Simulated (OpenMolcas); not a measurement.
B2H5 (charge −1): single-point calculation (part 1 of 3)

- system: B2H5, charge −1, SMILES B[BH3-]
- method: CISD/6-31G*, RHF (OpenMolcas 26.06)

The geometry comes from this level: GFN2-xTB.

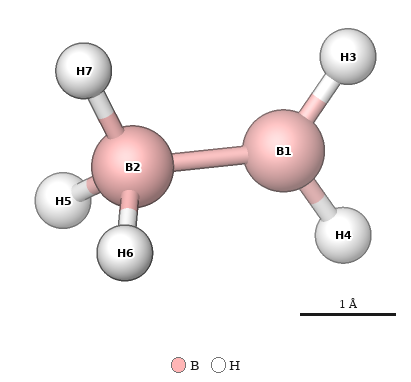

Figure 1. The structure as given in the input (ball-and-stick view, seen at a tilt; atoms are numbered from 1 in the order of the input). Bond lengths as drawn: B–B 1.68 Å and B–H 1.20 to 1.24 Å.

### Input
```
>>> EXPORT MOLCAS_PRINT=2

&GATEWAY
 Coord = coord.xyz
 Basis = 6-31G*
 Group = NoSym

&SEWARD

&SCF
 Charge = -1
 Thresholds = 1e-11 1e-08 1e-08 1e-06
 Iterations = 75
 PrOrbitals = 0

&MOTRA
 Frozen = 0

&GUGA
 Electrons = 16
 Spin = 1
 Inactive = 8
 Active = 0
 CIAll = 1

&CPF
 SDCI
```

### File coord.xyz
```
7

B      0.210010    -0.813600     0.474350
B     -0.119910     0.613520    -0.349380
H      1.262150    -1.128320     0.968990
H     -0.606320    -1.678230     0.657480
H     -0.531530     0.371570    -1.495060
H     -1.042200     1.230100     0.207460
H      0.827810     1.404960    -0.463840
```

Command:
```bash
export MOLCAS_MEM=1860
pymolcas calc.input > calc.log
```

### Log
```
--- Start Module: gateway ---

                                              &GATEWAY

                       available to each process: 1.9 GB of memory, 1 thread

++    Symmetry information:
      ---------------------

                    Character Table for C1

                             E
                    a        1  x, y, xy, Rz, z, xz, Ry, yz, Rx, I
--

++    Basis set information:
      ----------------------

      Basis set label: B.6-31G**....

      Electronic valence basis set:
      ------------------
      Associated Effective Charge   5.000000 au
      Associated Actual Charge      5.000000 au
      Nuclear Model: Point charge

      Shell  nPrim  nBasis  Cartesian Spherical Contaminant
         s      10       3        X
         p       4       2        X
         d       1       1        X

      Basis set label: H.6-31G....

      Electronic valence basis set:
      ------------------
      Associated Effective Charge   1.000000 au
      Associated Actual Charge      1.000000 au
      Nuclear Model: Point charge

      Shell  nPrim  nBasis  Cartesian Spherical Contaminant
         s       4       2        X
--

++    Molecular structure info:
      -------------------------

                    ************************************************
                    **** Cartesian Coordinates / bohr, angstrom ****
                    ************************************************

     Center  Label                x              y              z                     x              y              z
        1      B1               0.396861      -1.537481       0.896392              0.210010      -0.813600       0.474350
        2      B2              -0.226597       1.159385      -0.660233             -0.119910       0.613520      -0.349380
        3      H3               2.385118      -2.132216       1.831126              1.262150      -1.128320       0.968990
        4      H4              -1.145779      -3.171395       1.242457             -0.606320      -1.678230       0.657480
        5      H5              -1.004446       0.702166      -2.825254             -0.531530       0.371570      -1.495060
        6      H6              -1.969473       2.324552       0.392043             -1.042200       1.230100       0.207460
        7      H7               1.564334       2.654990      -0.876531              0.827810       1.404960      -0.463840

                    ***************************************
                    *    InterNuclear Distances / bohr    *
                    ***************************************

               1 B1            2 B2            3 H3            4 H4            5 H5            6 H6
    1 B1       0.000000
    2 B2       3.175668        0.000000
    3 H3       2.276093        4.884931        0.000000
    4 H4       2.273582        4.818794        3.727419        0.000000
    5 H5       4.564025        2.345510        6.419091        5.618783        0.000000
    6 H6       4.557324        2.345744        6.395014        5.622020        3.730203        0.000000
    7 H7       4.699261        2.343300        5.560793        6.766209        3.769573        3.769119

               7 H7
    7 H7       0.000000

                    *******************************************
                    *    InterNuclear Distances / angstrom    *
                    *******************************************

               1 B1            2 B2            3 H3            4 H4            5 H5            6 H6
    1 B1       0.000000
    2 B2       1.680491        0.000000
    3 H3       1.204457        2.584994        0.000000
    4 H4       1.203128        2.549996        1.972465        0.000000
    5 H5       2.415178        1.241190        3.396837        2.973332        0.000000
    6 H6       2.411632        1.241314        3.384095        2.975045        1.973938        0.000000
    7 H7       2.486742        1.240021        2.942645        3.580523        1.994772        1.994532

               7 H7
    7 H7       0.000000

                    **************************************
                    *    Valence Bond Angles / degree    *
                    **************************************
                          Atom centers                 Phi
                      3 H3       1 B1       4 H4       110.02
                      5 H5       2 B2       6 H6       105.34
                      5 H5       2 B2       7 H7       107.02
                      6 H6       2 B2       7 H7       106.99
--

            Nuclear Potential Energy             26.04567964 au

--- Stop Module: gateway /rc=_RC_ALL_IS_WELL_ ---

--- Start Module: seward ---

                                              &SEWARD

                       available to each process: 1.9 GB of memory, 1 thread

               SEWARD will generate:
                  Multipole Moment integrals up to order  2
                  Kinetic Energy integrals
                  Nuclear Attraction integrals (point charge)
                  One-Electron Hamiltonian integrals
                  Velocity integrals
                  Orbital angular momentum around (  0.0629  -0.1398   0.0873 )
                  Velocity quadrupole around (  0.0629  -0.1398   0.0873 )
                  Two-Electron Repulsion integrals

                   Integrals are discarded if absolute value <: 1.00E-14
                   Integral cutoff threshold is set to       <: 1.00E-16

            Nuclear Potential Energy             26.04567964 au

      Basis set specifications :
      Symmetry species         a
      Basis functions           40

--- Stop Module: seward /rc=_RC_ALL_IS_WELL_ ---

--- Start Module: scf ---

                                                &SCF

                       available to each process: 1.9 GB of memory, 1 thread

++    Input section:
      --------------

      Header of the integral files:

      Cartesian coordinates in angstrom:
      -----------------------------------------------------
      No.  Label        X            Y            Z
      -----------------------------------------------------
       1   B1         0.21001000  -0.81360000   0.47435000
       2   B2        -0.11991000   0.61352000  -0.34938000
       3   H3         1.26215000  -1.12832000   0.96899000
       4   H4        -0.60632000  -1.67823000   0.65748000
       5   H5        -0.53153000   0.37157000  -1.49506000
       6   H6        -1.04220000   1.23010000   0.20746000
       7   H7         0.82781000   1.40496000  -0.46384000
      -----------------------------------------------------
      Nuclear repulsion energy =   26.04567964
--

++    Orbital specifications:
      -----------------------

      Symmetry species               1
                                     a
      Frozen orbitals                0
      Aufbau                         8
      Start temperature = 0.500
      End temperature   = 0.010
      Temperature Factor= 0.460
      Deleted orbitals               0
      Total number of orbitals      40
      Number of basis functions     40
--

      Molecular charge                          -1.000

++    Optimization specifications:
      ----------------------------

      SCF Algorithm: Conventional
      Minimized density differences are used
      Number of density matrices in core                 5
      Maximum number of NDDO SCF iterations             75
      Maximum number of HF SCF iterations               75
      Threshold for SCF energy change             1.00E-11
      Threshold for density matrix                1.00E-08
      Threshold for Fock matrix                   1.00E-08
      Threshold for linear dependence             1.00E-09
      Threshold at which DIIS is turned on        1.50E-01
      Maximum depth in the DIIS procedure                5
      Maximum depth in the BFGS Hessian update          30
      Threshold at which QNR/C2DIIS is turned on  7.50E-02
      Threshold for Norm(delta) (QNR/C2DIIS)      1.00E-06
      All orbitals punched on: SCFORB
--

      Input vectors read from INPORB
      Orbital file label: *Guess orbitals

++ Convergence information
                                   SCF        iterations: Energy and convergence statistics

Iter     Tot. SCF        One-elec.       Two-elec.     Energy      Max Dij or  Max Fij      DNorm      TNorm      AccCon     Time
         Energy          Energy          Energy        Change      Delta Norm                                                in Sec.
   1   -48.072641685  -122.165439748    48.047118420   0.00E+00    3.91E-02*   2.82E-01*    6.41E+00   6.92E+01   None         0.
   2   -49.710505815  -119.252234673    43.496049215  -1.64E+00*   1.17E-01*   1.01E-01*    1.58E+01   6.57E+01   EDIIS        0.
   3   -51.686836709  -124.750564947    47.018048595  -1.98E+00*   1.03E-01*   1.01E-01*    3.14E+00   6.83E+01   EDIIS        0.
   4   -52.162846853  -123.467633058    45.259106561  -4.76E-01*   6.39E-02*   3.67E-02*    1.05E+00   6.72E+01   EDIIS        0.
   5   -52.206153807  -124.027578226    45.775744776  -4.33E-02*   1.67E-02*   1.51E-02*    3.01E-01   6.76E+01   EDIIS        0.
   6   -52.206889627  -123.861548889    45.608979619  -7.36E-04*   7.07E-03*   3.98E-03*    7.94E-02   6.75E+01   EDIIS        0.

       Fermi aufbau procedure completed!
      nOcc=    8

   7   -52.206957608  -123.904631898    45.651994647  -6.80E-05*   2.89E-03*   9.18E-04*    1.24E-02   6.75E+01   c2DIIS       0.
   8   -52.206966202  -123.892684830    45.640038985  -8.59E-06*   8.68E-04*   3.32E-04*    3.10E-03   6.75E+01   QNRc2DIIS    0.
   9   -52.206967673  -123.895033040    45.642385723  -1.47E-06*   6.88E-04*   1.48E-04*    4.76E-04   6.75E+01   QNRc2DIIS    0.
  10   -52.206968007  -123.894193336    45.641545686  -3.34E-07*   3.42E-05*   1.42E-05*    1.60E-04   6.75E+01   QNRc2DIIS    0.
  11   -52.206968010  -123.894387186    45.641739532  -2.89E-09*   1.54E-05*   4.63E-06*    2.00E-05   6.75E+01   QNRc2DIIS    0.
  12   -52.206968010  -123.894393727    45.641746074  -2.72E-10*   2.13E-06*   6.19E-07*    1.63E-05   6.75E+01   QNRc2DIIS    0.
  13   -52.206968010  -123.894388584    45.641740930  -6.03E-12    1.62E-06*   3.59E-07*    1.16E-03   6.75E+01   QNRc2DIIS    0.
  14   -52.206968010  -123.894390015    45.641742362  -1.89E-12    7.01E-07    1.18E-07*    8.15E-04   6.75E+01   QNRc2DIIS    0.
  15   -52.206968010  -123.894389491    45.641741838  -3.27E-13    1.18E-07    2.76E-08*    3.75E-03   6.75E+01   QNRc2DIIS    0.
  16   -52.206968010  -123.894389542    45.641741888  -1.42E-14    1.34E-08    2.18E-09     1.11E-04   6.75E+01   QNRc2DIIS    0.

       Convergence after  16 Iterations
--

 *****************************************************************************************************************************
 *                                             SCF/KS-DFT Program, Final results                                             *
 *                                                       Final Results                                                       *
 *****************************************************************************************************************************

::    Total SCF energy                                -52.2069680102
      One-electron energy                            -123.8943895418
      Two-electron energy                              45.6417418883
      Nuclear repulsion energy                         26.0456796433
      Kinetic energy (interpolated)                    52.4136991674
      Virial theorem                                    0.9960557801
      Total spin, S(S+1)                                0.0000000000
      Total spin, S                                     0.0000000000
      Max non-diagonal density matrix element           0.0000000178
      Max non-diagonal Fock matrix element              0.0000000027

      No orbitals printed

++    Molecular charges:
      ------------------

      Mulliken charges per centre
      ---------------------------

                B1      B2      H3      H4      H5      H6      H7
      Total    4.9119  5.0396  1.1749  1.1775  1.2267  1.2262  1.2432

      N-E      0.0881 -0.0396 -0.1749 -0.1775 -0.2267 -0.2262 -0.2432

      Total electronic charge=   16.000000

      Total            charge=   -1.000000
--

++    Molecular properties:
      ---------------------

      Charge (e):
                      =   -1.0000
      Dipole Moment (debye):
      Origin of the operator (angstrom)=    0.0333   -0.0740    0.0462
                   X=  4.8899E-01               Y= -2.2915E+00               Z=  1.3062E+00           Total=  2.6826E+00
      Center of Charge (angstrom)
                     X=   -0.06850123               Y=    0.40311735               Z=   -0.22575597
      Quadrupole Moment (debye*angstrom):
      Origin of the operator (angstrom)=    0.0333   -0.0740    0.0462
                  XX= -2.2484E+01              XY=  3.9768E-01              XZ= -1.1995E+00              YY= -2.6116E+01
                  YZ=  3.5699E+00              ZZ= -2.1530E+01
      In traceless form (debye*angstrom)
                  XX=  1.3387E+00              XY=  5.9651E-01              XZ= -1.7992E+00              YY= -4.1084E+00
                  YZ=  5.3549E+00              ZZ=  2.7698E+00
--

--- Stop Module: scf /rc=_RC_ALL_IS_WELL_ ---

--- Start Module: motra ---

                                               &MOTRA

                       available to each process: 1.9 GB of memory, 1 thread

      *** WARNING: Default frozen orbitals is overwritten by user input.
      *** Default values:   2

      Header of the integral files:

      Header of MO coefficients source file:
      * SCF orbitals

      Cartesian coordinates in angstrom:
      -----------------------------------------------------
      No.  Label        X            Y            Z
      -----------------------------------------------------
       1   B1         0.21001000  -0.81360000   0.47435000
       2   B2        -0.11991000   0.61352000  -0.34938000
       3   H3         1.26215000  -1.12832000   0.96899000
       4   H4        -0.60632000  -1.67823000   0.65748000
       5   H5        -0.53153000   0.37157000  -1.49506000
       6   H6        -1.04220000   1.23010000   0.20746000
       7   H7         0.82781000   1.40496000  -0.46384000
      -----------------------------------------------------
      Nuclear repulsion energy =   26.04567964

      Orbital specifications:
      -----------------------

      Symmetry species:              1
      Number of basis functions:    40
      Frozen orbitals:               0
      Deleted orbitals:              0
      Number of orbitals used:      40

       SYMMETRY  BASIS FUNCTIONS       ORBITALS      INTEGRALS   CPU(SEC)  I/O(SEC)
        1 1 1 1   40  40  40  40    40  40  40  40      336610       0.00      0.00
```

Time and hardware: the OpenMolcas run behind this (7 atoms in its input) took 1.7 s of wall time on one thread of Intel Xeon 6975P-C (Granite Rapids). The host was shared with other jobs.
